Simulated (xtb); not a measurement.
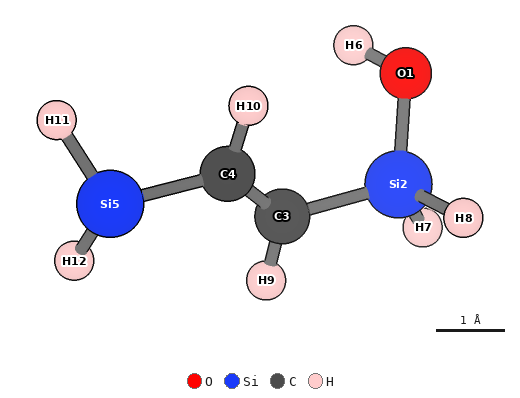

The input geometry (ball-and-stick view, seen at a tilt; atoms are numbered from 1 in the order of the input). Bond lengths as drawn: C–C 1.34 Å, C–H 1.06 to 1.13 Å, C–Si 1.84 Å, H–O 0.98 Å, H–Si 1.46 to 1.51 Å and O–Si 1.65 Å.

**C2H7OSi2: geometry relaxation (part 1 of 3)**

System: C2H7OSi2, multiplicity 2.
Method: GFN2-xTB (xtb 6.7.1 later snapshot).

The geometry: force field.

### What the program printed
```
* xtb version 6.7.1
   ID    Z sym.   atoms
    1    8 O      1
    2   14 Si     2, 5
    3    6 C      3, 4
    4    1 H      6-12

           -------------------------------------------------
          |                Calculation Setup                |
           -------------------------------------------------

          program call               : xtb start.xyz --gfn 2 --opt sloppy
          coordinate file            : start.xyz
          omp threads                :                     1

           -------------------------------------------------
          |                 G F N 2 - x T B                 |
           -------------------------------------------------

      * Hamiltonian:
        H0-scaling (s, p, d)           1.850000    2.230000    2.230000
        zeta-weighting                 0.500000
      * Dispersion:
        s8                             2.700000
        a1                             0.520000
        a2                             5.000000
        s9                             5.000000
      * Repulsion:
        kExp                           1.500000    1.000000
        rExp                           1.000000
      * Coulomb:
        alpha                          2.000000
        third order                    shell-resolved
        anisotropic                    true
        a3                             3.000000
        a5                             4.000000
        cn-shift                       1.200000
        cn-exp                         4.000000
        max-rad                        5.000000

          ...................................................
          :                      SETUP                      :
          :.................................................:
          :  # basis functions                  39          :
          :  # atomic orbitals                  37          :
          :  # shells                           19          :
          :  # electrons                        29          :
          :  max. iterations                   250          :
          :  Hamiltonian                  GFN2-xTB          :
          :  restarted?                      false          :
          :  GBSA solvation                  false          :
          :  PC potential                    false          :
          :  electronic temp.          300.0000000     K    :
          :  accuracy                    1.0000000          :
          :  -> integral cutoff          0.2500000E+02      :
          :  -> integral neglect         0.1000000E-07      :
          :  -> SCF convergence          0.1000000E-05 Eh   :
          :  -> wf. convergence          0.1000000E-03 e    :
          :  Broyden damping             0.4000000          :
          :  net charge                          0          :
          :  unpaired electrons                  1          :
          ...................................................

 iter      E             dE          RMSdq      gap      omega  full diag
   1    -15.4193389 -0.154193E+02  0.583E+00    1.67       0.0  T
   2    -15.4777246 -0.583857E-01  0.302E+00    1.63       1.0  T
   3    -15.4763805  0.134406E-02  0.196E+00    1.52       1.0  T
   4    -15.4820913 -0.571075E-02  0.876E-01    1.67       1.0  T
   5    -15.4807673  0.132392E-02  0.651E-01    1.54       1.0  T
   6    -15.4829290 -0.216166E-02  0.266E-01    1.62       1.0  T
   7    -15.4832069 -0.277933E-03  0.913E-02    1.62       1.0  T
   8    -15.4832017  0.522967E-05  0.591E-02    1.61       1.0  T
   9    -15.4832129 -0.112330E-04  0.204E-02    1.62       1.4  T
  10    -15.4832141 -0.121475E-05  0.785E-03    1.62       3.7  T
  11    -15.4832143 -0.190109E-06  0.454E-03    1.62       6.4  T
  12    -15.4832144 -0.945397E-07  0.489E-04    1.62      59.1  T
  13    -15.4832144 -0.498074E-09  0.187E-04    1.62     154.4  T

   *** convergence criteria satisfied after 13 iterations ***

         #    Occupation            Energy/Eh            Energy/eV
      -------------------------------------------------------------
         1        2.0000           -0.7443415             -20.2546
       ...           ...                  ...                  ...
         9        2.0000           -0.4470718             -12.1654
        10        2.0000           -0.4355162             -11.8510
        11        2.0000           -0.4224376             -11.4951
        12        2.0000           -0.4116205             -11.2008
        13        2.0000           -0.3961934             -10.7810
        14        2.0000           -0.3717596             -10.1161
        15        1.0000           -0.2891920              -7.8693 (HOMO)
        16                         -0.2298108              -6.2535 (LUMO)
        17                         -0.1721283              -4.6839
        18                         -0.1666471              -4.5347
        19                         -0.1405288              -3.8240
        20                         -0.1377769              -3.7491
       ...                                ...                  ...
        37                          0.7316805              19.9100
      -------------------------------------------------------------
                  HL-Gap            0.0593812 Eh            1.6158 eV
             Fermi-level           -0.2949886 Eh           -8.0270 eV

 SCC (total)                   0 d,  0 h,  0 min,  0.011 sec
 SCC setup                      ...        0 min,  0.000 sec (  0.845%)
 Dispersion                     ...        0 min,  0.000 sec (  0.797%)
 classical contributions        ...        0 min,  0.000 sec (  0.110%)
 integral evaluation            ...        0 min,  0.001 sec ( 12.141%)
 iterations                     ...        0 min,  0.007 sec ( 58.331%)
 molecular gradient             ...        0 min,  0.003 sec ( 25.982%)
 printout                       ...        0 min,  0.000 sec (  1.643%)

         :::::::::::::::::::::::::::::::::::::::::::::::::::::
         ::                     SUMMARY                     ::
         :::::::::::::::::::::::::::::::::::::::::::::::::::::
         :: total energy             -15.312311254667 Eh    ::
         :: gradient norm              0.059771094651 Eh/a0 ::
         :: HOMO-LUMO gap              1.615844834432 eV    ::
         ::.................................................::
         :: SCC energy               -15.483208306988 Eh    ::
         :: -> isotropic ES            0.045814801005 Eh    ::
         :: -> anisotropic ES          0.004139630485 Eh    ::
         :: -> anisotropic XC          0.007477465995 Eh    ::
         :: -> dispersion             -0.008413828146 Eh    ::
         :: repulsion energy           0.170897052321 Eh    ::
         :: add. restraining           0.000000000000 Eh    ::
         :: total charge              -0.000000000000 e     ::
         :::::::::::::::::::::::::::::::::::::::::::::::::::::

      -----------------------------------------------------------
     |                   =====================                   |
     |                        A N C O P T                        |
     |                   =====================                   |
     |               Approximate Normal Coordinate               |
     |                Rational Function Optimizer                |
      -----------------------------------------------------------

          ...................................................
          :                      SETUP                      :
          :.................................................:
          :   optimization level            sloppy          :
          :   max. optcycles                   200          :
          :   ANC micro-cycles                  20          :
          :   degrees of freedom                30          :
          :.................................................:
          :   RF solver                   davidson          :
          :   write xtbopt.log                true          :
          :   linear?                        false          :
          :   energy convergence         0.1000000E-03 Eh   :
          :   grad. convergence          0.6000000E-02 Eh/α :
          :   maximum RF displ.          1.0000000          :
          :   Hlow (freq-cutoff)         0.1000000E-01      :
          :   Hmax (freq-cutoff)         5.0000000          :
          :   S6 in model hess.         20.0000000          :
          ...................................................

generating ANC from exact Hessian ...
Using Lindh-Hessian (1995)
 Shifting diagonal of input Hessian by    9.4504264030539787E-003
 Lowest  eigenvalues of input Hessian
    0.000000    0.000000    0.000000    0.000000    0.000000    0.000000
    0.010000    0.010795    0.014010    0.014137    0.019518    0.021433
    0.025149    0.028126    0.032572    0.034129    0.037144    0.044215
 Highest eigenvalues
    0.731767    0.948371    1.109280    1.246413    1.606791    1.749396

........................................................................
.............................. CYCLE    1 ..............................
........................................................................

 iter      E             dE          RMSdq      gap      omega  full diag
   1    -15.4832144 -0.154832E+02  0.542E-05    1.62       0.0  T
   2    -15.4832144 -0.322231E-11  0.316E-05    1.62     914.6  T
   3    -15.4832144  0.284217E-12  0.267E-05    1.62    1081.9  T
     SCC iter.                  ...        0 min,  0.002 sec
     gradient                   ...        0 min,  0.003 sec
 * total energy  :   -15.3123113 Eh     change       -0.8817480E-10 Eh
   gradient norm :     0.0597710 Eh/α   predicted     0.0000000E+00 (-100.00%)
   displ. norm   :     0.4321972 α      lambda       -0.1303551E-01
   maximum displ.:     0.1809199 α      in ANC's #5, #8, #6, ...

........................................................................
.............................. CYCLE    2 ..............................
........................................................................

 iter      E             dE          RMSdq      gap      omega  full diag
   1    -15.4941098 -0.154941E+02  0.127E+00    1.60       0.0  T
   2    -15.4941788 -0.690060E-04  0.848E-01    1.68       1.0  T
   3    -15.4917717  0.240706E-02  0.654E-01    1.53       1.0  T
   4    -15.4945205 -0.274881E-02  0.126E-01    1.62       1.0  T
   5    -15.4945816 -0.610762E-04  0.830E-02    1.63       1.0  T
   6    -15.4946066 -0.249996E-04  0.203E-02    1.62       1.4  T
   7    -15.4946068 -0.173790E-06  0.126E-02    1.62       2.3  T
   8    -15.4946068 -0.423085E-07  0.580E-03    1.62       5.0  T
   9    -15.4946069 -0.677595E-07  0.228E-03    1.62      12.7  T
  10    -15.4946069 -0.388040E-08  0.530E-04    1.62      54.4  T
  11    -15.4946069 -0.270919E-09  0.157E-04    1.62     183.8  T
     SCC iter.                  ...        0 min,  0.005 sec
     gradient                   ...        0 min,  0.003 sec
 * total energy  :   -15.3212618 Eh     change       -0.8950558E-02 Eh
   gradient norm :     0.0272795 Eh/α   predicted    -0.7735229E-02 ( -13.58%)
   displ. norm   :     0.3670560 α      lambda       -0.4978704E-02
   maximum displ.:     0.1548855 α      in ANC's #5, #6, #11, ...

........................................................................
.............................. CYCLE    3 ..............................
........................................................................

 iter      E             dE          RMSdq      gap      omega  full diag
   1    -15.5008326 -0.155008E+02  0.104E+00    1.60       0.0  T
   2    -15.5007722  0.603532E-04  0.713E-01    1.66       1.0  T
   3    -15.4987708  0.200138E-02  0.637E-01    1.56       1.0  T
   4    -15.5012096 -0.243877E-02  0.859E-02    1.61       1.0  T
   5    -15.5012338 -0.242400E-04  0.664E-02    1.62       1.0  T
   6    -15.5012494 -0.155414E-04  0.163E-02    1.61       1.8  T
   7    -15.5012495 -0.101216E-06  0.977E-03    1.61       3.0  T
   8    -15.5012496 -0.131507E-06  0.419E-03    1.61       6.9  T
   9    -15.5012496 -0.260013E-07  0.222E-03    1.61      13.0  T
  10    -15.5012496 -0.182662E-08  0.428E-04    1.61      67.4  T
  11    -15.5012496 -0.217813E-09  0.136E-04    1.61     212.0  T
     SCC iter.                  ...        0 min,  0.005 sec
     gradient                   ...        0 min,  0.003 sec
 * total energy  :   -15.3240269 Eh     change       -0.2765052E-02 Eh
   gradient norm :     0.0188190 Eh/α   predicted    -0.2824742E-02 (   2.16%)
   displ. norm   :     0.2446279 α      lambda       -0.1693933E-02
   maximum displ.:     0.1040639 α      in ANC's #5, #1, #13, ...

........................................................................
.............................. CYCLE    4 ..............................
........................................................................

 iter      E             dE          RMSdq      gap      omega  full diag
   1    -15.5016547 -0.155017E+02  0.663E-01    1.62       0.0  T
   2    -15.5016043  0.504397E-04  0.451E-01    1.66       1.0  T
   3    -15.5008453  0.759003E-03  0.417E-01    1.60       1.0  T
   4    -15.5018277 -0.982487E-03  0.669E-02    1.63       1.0  T
   5    -15.5018498 -0.220416E-04  0.407E-02    1.63       1.0  T
   6    -15.5018538 -0.399854E-05  0.120E-02    1.63       2.4  T
   7    -15.5018539 -0.703240E-07  0.853E-03    1.63       3.4  T
   8    -15.5018540 -0.136847E-06  0.332E-03    1.63       8.7  T
   9    -15.5018540 -0.210465E-07  0.124E-03    1.63      23.3  T
  10    -15.5018540 -0.216128E-08  0.303E-04    1.63      95.1  T
  11    -15.5018540 -0.616094E-10  0.122E-04    1.63     236.9  T
     SCC iter.                  ...        0 min,  0.005 sec
     gradient                   ...        0 min,  0.003 sec
 * total energy  :   -15.3249938 Eh     change       -0.9669181E-03 Eh
   gradient norm :     0.0124475 Eh/α   predicted    -0.8976512E-03 (  -7.16%)
   displ. norm   :     0.1692024 α      lambda       -0.8764727E-03
   maximum displ.:     0.0838008 α      in ANC's #1, #3, #11, ...

........................................................................
.............................. CYCLE    5 ..............................
........................................................................
```

Cost: the xtb run behind this (12 atoms in its input) took 0.15 s of wall time on one thread of Arm Neoverse N1. Launch command: `xtb start.xyz --gfn 2 --opt sloppy > xtb.out`. The host was shared with other jobs.
